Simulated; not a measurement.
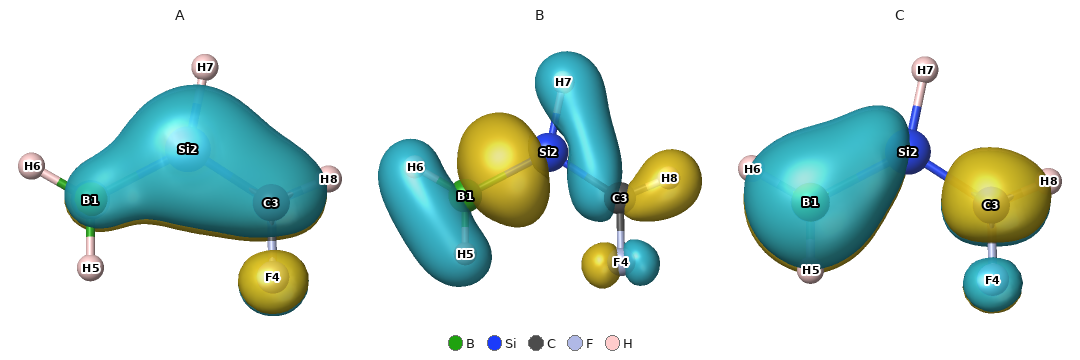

CH₄BFSi. Three frontier orbitals at ±0.1 Å⁻³ᐟ² (yellow and cyan are the two phases), in no order.

The calculation used an electronic-structure code, RKS PBE0/def2-SVP.

Input

```
crystal:
  periodic: [false, false, false]
  atoms:
    - { symbol: B, position_ang: [-0.06804, 1.67325, -0.31984] }
    - { symbol: Si, position_ang: [0.49472, -0.14837, -0.38509] }
    - { symbol: C, position_ang: [-0.23875, -1.48576, 0.53626] }
    - { symbol: F, position_ang: [-1.28973, -1.25766, 1.37616] }
    - { symbol: H, position_ang: [-0.96055, 1.99627, 0.36526] }
    - { symbol: H, position_ang: [0.45653, 2.50776, -0.95717] }
    - { symbol: H, position_ang: [1.58229, -0.75099, -1.16625] }
    - { symbol: H, position_ang: [0.02353, -2.5345, 0.55067] }
basis:
  gaussian: { orbitals: def2-SVP }
hamiltonian:
  xc: pbe0
relax:
  f_tol: 0.015
  max_steps: 40
output:
  orbitals: {}
```

Launched as:

```sh
dft run input.yaml --threads 1 --pin off --max-ram 2048MiB --backend cpu --events-out ev --progress --plain --runs-dir out
```

The fields are those of the relaxed geometry.

Q: Which picture is the HOMO−1, the HOMO and the LUMO?

A: B is the HOMO−1 (−8.82 eV). By Hirshfeld shares it lies mainly on B1 (about 30 %), Si2 (about 30 %), C3 (about 10 %), H5 (about 5 %) and H6 (about 5 %); it is symmetric in the molecular plane (an in-plane orbital: σ, lone-pair or in-plane π type). A is the HOMO (−6.56 eV). Its weight (Hirshfeld) is mainly on Si2 (about 45 %), C3 (about 30 %), F4 (about 10 %) and B1 (about 10 %); it changes sign across the molecular plane (π type); π-bonding across Si2–C3; π-antibonding (a node) across C3–F4. C is the LUMO (−2.90 eV). It lies mainly on B1 (about 40 %), C3 (about 25 %) and Si2 (about 20 %); it changes sign across the molecular plane (π type); π-bonding across B1–Si2; π-antibonding (a node) across Si2–C3.

Q: What is the HOMO–LUMO gap?

A: 3.66 eV between the orbital energies.

The PBE0/def2-SVP relaxation behind this (8 atoms in its input) needed 24 s on one thread of Arm Neoverse V1. The host was shared with other jobs. The program was a development build.
